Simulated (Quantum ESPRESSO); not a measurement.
# Collinear magnetic orders of two Cr on Al sites of AlN, 3.11 Å apart with Quantum ESPRESSO, part 2 of 2

Does two Cr on Al sites of AlN, 3.11 Å apart prefer parallel or opposed moments?

Quantum ESPRESSO 7.5; PBE; plane waves with GBRV 1.5 PBE potentials, no spin-orbit coupling.

So far, absolute magnetization (μB): step 2 (run 1 (ferro ++)) 6.39.

### Step 3. Run 2 (antiferro +−)

Input file pw.in:

```
&CONTROL
  calculation = 'scf'
  prefix = 'pwscf'
  outdir = './tmp'
  pseudo_dir = './pseudo'
  disk_io = 'nowf'
/
&SYSTEM
  ibrav = 0
  celldm(1) = 8
  nat = 16
  ntyp = 4
  ecutwfc = 40
  ecutrho = 280
  nbnd = 60
  occupations = 'smearing'
  smearing = 'fd'
  degauss = 0.00367493
  nspin = 2
  starting_magnetization(1) = 0.2857
  starting_magnetization(2) = 0
  starting_magnetization(3) = 0
  starting_magnetization(4) = -0.2857
/
&ELECTRONS
  conv_thr = 3.2d-08
  electron_maxstep = 150
  mixing_beta = 0.3
/
ATOMIC_SPECIES
Cr1    51.9961 cr_pbe_v1.5.uspp.F.UPF
Al     26.9815 al_pbe_v1.uspp.F.UPF
N      14.0070 n_pbe_v1.2.uspp.F.UPF
Cr2    51.9961 cr_pbe_v1.5.uspp.F.UPF
CELL_PARAMETERS alat
   1.4702069249588    0.0000000000000    0.0000000000000
  -0.7351034624794    1.2732365191053    0.0000000000000
   0.0000000000000    0.0000000000000    1.1768269441107
ATOMIC_POSITIONS crystal
Cr1     0.1666666700    0.3333333300    0.0000000000
Al      0.3333333300    0.1666666700    0.5000000000
N       0.1666666700    0.3333333300    0.3820000000
N       0.3333333300    0.1666666700    0.8820000000
Cr2     0.1666666700    0.8333333300    0.0000000000
Al      0.3333333300    0.6666666700    0.5000000000
N       0.1666666700    0.8333333300    0.3820000000
N       0.3333333300    0.6666666700    0.8820000000
Al      0.6666666700    0.3333333300    0.0000000000
Al      0.8333333300    0.1666666700    0.5000000000
N       0.6666666700    0.3333333300    0.3820000000
N       0.8333333300    0.1666666700    0.8820000000
Al      0.6666666700    0.8333333300    0.0000000000
Al      0.8333333300    0.6666666700    0.5000000000
N       0.6666666700    0.8333333300    0.3820000000
N       0.8333333300    0.6666666700    0.8820000000
K_POINTS automatic
5 5 5 0 0 0
```

The run is started by

```bash
$ OMP_NUM_THREADS=1 mpirun -n 4 pw.x -nk 4 -in pw.in > pw.out
```

The program printed:

```text
[banner, memory and clock lines left out]
Program PWSCF v.7.5 starts

     Message from routine setup:
     using ibrav=0 with symmetry is DISCOURAGED, use correct ibrav instead

     bravais-lattice index     =            0
     lattice parameter (alat)  =       8.0000  a.u.
     unit-cell volume          =    1127.8987 (a.u.)^3
     number of atoms/cell      =           16
     number of atomic types    =            4
     number of electrons       =        86.00
     number of Kohn-Sham states=           60
     kinetic-energy cutoff     =      40.0000  Ry
     charge density cutoff     =     280.0000  Ry
     scf convergence threshold =      3.2E-08
     mixing beta               =       0.3000
     number of iterations used =            8  plain     mixing
     Exchange-correlation=  SLA  PW   PBX  PBC
                           (   1   4   3   4   0   0   0)

     celldm(1)=   8.000000  celldm(2)=   0.000000  celldm(3)=   0.000000
     celldm(4)=   0.000000  celldm(5)=   0.000000  celldm(6)=   0.000000

     crystal axes: (cart. coord. in units of alat)
               a(1) = (   1.470207   0.000000   0.000000 )
               a(2) = (  -0.735103   1.273237   0.000000 )
               a(3) = (   0.000000   0.000000   1.176827 )

     reciprocal axes: (cart. coord. in units 2 pi/alat)
               b(1) = (  0.680176  0.392700 -0.000000 )
               b(2) = (  0.000000  0.785400  0.000000 )
               b(3) = (  0.000000 -0.000000  0.849743 )

     PseudoPot. # 1 for Cr read from file:
     cr_pbe_v1.5.uspp.F.UPF
     Pseudo is Ultrasoft + core correction, Zval = 14.0

     PseudoPot. # 2 for Al read from file:
     al_pbe_v1.uspp.F.UPF
     Pseudo is Ultrasoft + core correction, Zval =  3.0

     PseudoPot. # 3 for N  read from file:
     n_pbe_v1.2.uspp.F.UPF
     Pseudo is Ultrasoft + core correction, Zval =  5.0

     PseudoPot. # 4 for Cr read from file:
     cr_pbe_v1.5.uspp.F.UPF
     Pseudo is Ultrasoft + core correction, Zval = 14.0

     atomic species   valence    mass     pseudopotential
     Cr1              14.00    51.99610     Cr( 1.00)
     Al                3.00    26.98150     Al( 1.00)
     N                 5.00    14.00700     N ( 1.00)
     Cr2              14.00    51.99610     Cr( 1.00)

     Starting magnetic structure
     atomic species   magnetization
     Cr1             0.286
     Al              0.000
     N               0.000
     Cr2            -0.286

      2 Sym. Ops. (no inversion) found ( 1 have fractional translation)

   Cartesian axes

     site n.     atom                  positions (alat units)
         1        Cr1    tau(   1) = (   0.0000000   0.4244122   0.0000000  )
         2        Al     tau(   2) = (   0.3675517   0.2122061   0.5884135  )
         3        N      tau(   3) = (   0.0000000   0.4244122   0.4495479  )
         4        N      tau(   4) = (   0.3675517   0.2122061   1.0379614  )
         5        Cr2    tau(   5) = (  -0.3675517   1.0610304   0.0000000  )
         6        Al     tau(   6) = (  -0.0000000   0.8488244   0.5884135  )
         7        N      tau(   7) = (  -0.3675517   1.0610304   0.4495479  )
         8        N      tau(   8) = (  -0.0000000   0.8488244   1.0379614  )
         9        Al     tau(   9) = (   0.7351035   0.4244122   0.0000000  )
        10        Al     tau(  10) = (   1.1026552   0.2122061   0.5884135  )
        11        N      tau(  11) = (   0.7351035   0.4244122   0.4495479  )
        12        N      tau(  12) = (   1.1026552   0.2122061   1.0379614  )
        13        Al     tau(  13) = (   0.3675517   1.0610304   0.0000000  )
        14        Al     tau(  14) = (   0.7351035   0.8488244   0.5884135  )
        15        N      tau(  15) = (   0.3675517   1.0610304   0.4495479  )
        16        N      tau(  16) = (   0.7351035   0.8488244   1.0379614  )

     number of k points=    39  Fermi-Dirac smearing, width (Ry)=  0.0037
                       cart. coord. in units 2pi/alat
        k(    1) = (   0.0000000   0.0000000   0.0000000), wk =   0.0080000
        k(    2) = (   0.0000000   0.0000000   0.1699485), wk =   0.0160000
        k(    3) = (   0.0000000   0.0000000   0.3398970), wk =   0.0160000
        k(    4) = (   0.0000000   0.1570800   0.0000000), wk =   0.0320000
        k(    5) = (   0.0000000   0.1570800   0.1699485), wk =   0.0320000
        [... 34 further k-points ...]

     Dense  grid:    89175 G-vectors     FFT dimensions: (  64,  64,  54)

     Smooth grid:    38515 G-vectors     FFT dimensions: (  48,  48,  40)

     Check: negative core charge=   -0.000002
     Generating pointlists ...
     new r_m :   0.1842 (alat units)  1.4736 (a.u.) for type    1
     new r_m :   0.1842 (alat units)  1.4736 (a.u.) for type    2
     new r_m :   0.1842 (alat units)  1.4736 (a.u.) for type    3
     new r_m :   0.1842 (alat units)  1.4736 (a.u.) for type    4

     Initial potential from superposition of free atoms

     starting charge      83.9851, renormalised to      86.0000

     negative rho (up, down):  8.522E-04 8.522E-04
     Starting wfcs are   76 randomized atomic wfcs

     Self-consistent Calculation

     iteration #  1     ecut=    40.00 Ry     beta= 0.30
     Davidson diagonalization with overlap
     ethr =  1.00E-02,  avg # of iterations =  3.2

     negative rho (up, down):  1.351E-03 1.351E-03

     total energy              =    -552.92704672 Ry
     estimated scf accuracy    <       3.86493831 Ry

     total magnetization       =     0.00 Bohr mag/cell
     absolute magnetization    =     5.61 Bohr mag/cell

     iteration #  2     ecut=    40.00 Ry     beta= 0.30
     Davidson diagonalization with overlap
     ethr =  4.49E-03,  avg # of iterations =  2.0

     negative rho (up, down):  1.880E-03 1.880E-03

     total energy              =    -553.36343428 Ry
     estimated scf accuracy    <       0.53969267 Ry

     total magnetization       =    -0.00 Bohr mag/cell
     absolute magnetization    =     5.75 Bohr mag/cell

     [... further iterations left out ...]

     iteration # 13     ecut=    40.00 Ry     beta= 0.30
     Davidson diagonalization with overlap
     ethr =  5.66E-10,  avg # of iterations =  2.0

     negative rho (up, down):  3.065E-03 3.065E-03

     total energy              =    -553.50386376 Ry
     estimated scf accuracy    <       0.00000015 Ry

     total magnetization       =    -0.00 Bohr mag/cell
     absolute magnetization    =     4.90 Bohr mag/cell

     iteration # 14     ecut=    40.00 Ry     beta= 0.30
     Davidson diagonalization with overlap
     ethr =  1.80E-10,  avg # of iterations =  2.5

     negative rho (up, down):  3.066E-03 3.066E-03

     Magnetic moment per site  (integrated on atomic sphere of radius R)
     atom   1 (R=0.184)  charge= 10.7343  magn=  1.7413
     atom   2 (R=0.184)  charge=  0.4635  magn= -0.0000
     atom   3 (R=0.184)  charge=  4.1661  magn= -0.0052
     atom   4 (R=0.184)  charge=  4.1526  magn=  0.0000
     atom   5 (R=0.184)  charge= 10.7343  magn= -1.7413
     atom   6 (R=0.184)  charge=  0.4635  magn= -0.0000
     atom   7 (R=0.184)  charge=  4.1661  magn=  0.0052
     atom   8 (R=0.184)  charge=  4.1526  magn=  0.0000
     atom   9 (R=0.184)  charge=  0.4629  magn= -0.0000
     atom  10 (R=0.184)  charge=  0.4626  magn=  0.0053
     atom  11 (R=0.184)  charge=  4.1790  magn= -0.0000
     atom  12 (R=0.184)  charge=  4.1685  magn= -0.0056
     atom  13 (R=0.184)  charge=  0.4629  magn= -0.0000
     atom  14 (R=0.184)  charge=  0.4626  magn= -0.0053
     atom  15 (R=0.184)  charge=  4.1790  magn= -0.0000
     atom  16 (R=0.184)  charge=  4.1685  magn=  0.0056

     End of self-consistent calculation

     [... lines left out ...]
     the Fermi energy is    11.0154 ev

!    total energy              =    -553.50386411 Ry
     estimated scf accuracy    <       0.00000003 Ry
     smearing contrib. (-TS)   =      -0.00301722 Ry
     internal energy E=F+TS    =    -553.50084689 Ry

     The total energy is F=E-TS. E is the sum of the following terms:
     one-electron contribution =    -283.38020395 Ry
     hartree contribution      =     188.83644266 Ry
     xc contribution           =    -115.35611799 Ry
     ewald contribution        =    -343.60096761 Ry

     total magnetization       =    -0.00 Bohr mag/cell
     absolute magnetization    =     4.90 Bohr mag/cell

     convergence has been achieved in  14 iterations
```

Run time: 1.9 min. Hardware: 4 MPI ranks of AMD EPYC 7B13 (Zen 3), shared host; peak memory 1.2 GiB; 7.5 min of CPU time.

Spin moment in the atom's sphere by atom:

```
atom  spin moment in the atom's sphere (μB)
 Cr1                                   1.74
 Al2                                   0.00
  N3                                  -0.01
  N4                                   0.00
 Cr5                                  -1.74
 Al6                                   0.00
  N7                                   0.01
  N8                                   0.00
 Al9                                   0.00
Al10                                   0.01
 N11                                   0.00
 N12                                  -0.01
Al13                                   0.00
Al14                                  -0.01
 N15                                   0.00
 N16                                   0.01
```

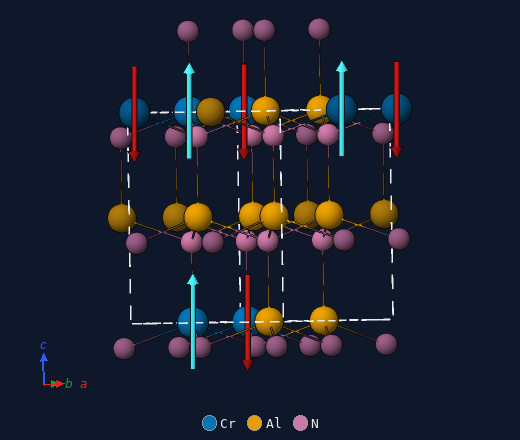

Spin moment in the atom's sphere as arrows, the longest 1.74 μB. Up and down stand for the sign. Arrows give size and sign along the axis of quantisation, drawn up and down the page. The two directions have two colours. Some periodic images of atoms are drawn too.

Read from the output:

* smearing term TS: 0.04105 eV
* magnetization: 0 μB
* absolute magnetization: 4.895 μB
* final state: antiferromagnetic

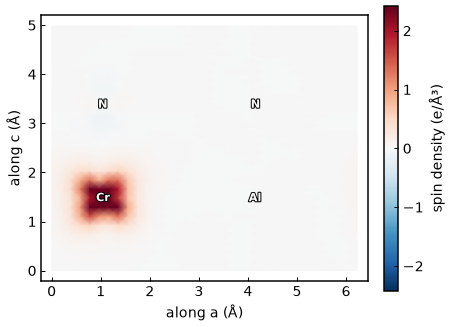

Spin density in the ac plane at fractional y = 0.333, with atoms of Cr and N and Al within 0.2 Å of it. The map starts off the cell's origin, so that atoms lie inside it.

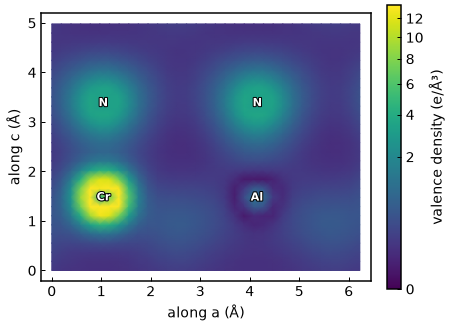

Valence density in the ac plane at fractional y = 0.333, with atoms of Cr and N and Al within 0.2 Å of it. It is the smooth field of the valence electrons, not physical close to the nuclei. The map starts off the cell's origin, so that atoms lie inside it. The colour scale is stretched toward low values.

### Step 4. Ranking

An order is kept where moments of 0.15 μB or more survive with the typed signs; meshes match where a doubled cell samples the same k points as the first cell.

Orders:

```
       start        final state  typed order kept  energy over the lowest (meV a seeded atom)  largest site moment (μB)  net moment (μB a cell of the first run)  mesh matched  CPU time (s)
    ferro ++      ferromagnetic               yes                                           0                      2.12                                    5.999           yes         411.5
antiferro +-  antiferromagnetic               yes                                       102.9                     1.741                                        0           yes         451.5
```

### Step 5. Outcome

| Property | Result |
| --- | --- |
| lowest state found | ferromagnetic (from ferro ++) |
| largest site moment | 2.12 μB |
| next state with moments | antiferromagnetic, 103 meV a seeded atom higher |

In words: This is the lowest of 2 collinear or spinless starts, no proof of the ground state. No Hubbard term acts here. In such compounds local and semilocal functionals without one often delocalise the d electrons, and can shrink or lose moments and miss the size, sign and order of the couplings. The cell was built by rule and the atoms were not relaxed, which can move these energies.

[Logs and program files are shortened in this print: banners, set-up blocks, solver, clock and traceback lines can be left out without a mark of their own.]

[Logs are printed without paths, hosts, clocks, repeated set-up lines and the standing remarks that a program may print on its own settings, such as how far it seeks lower states.]

[Hosts, paths, dates, database ids (printed as entryN), source tags and the programs' standing remarks are cut or masked in the printed files.]

[Where a cell is said to come from a database of computed structures, the database is the Materials Project.]
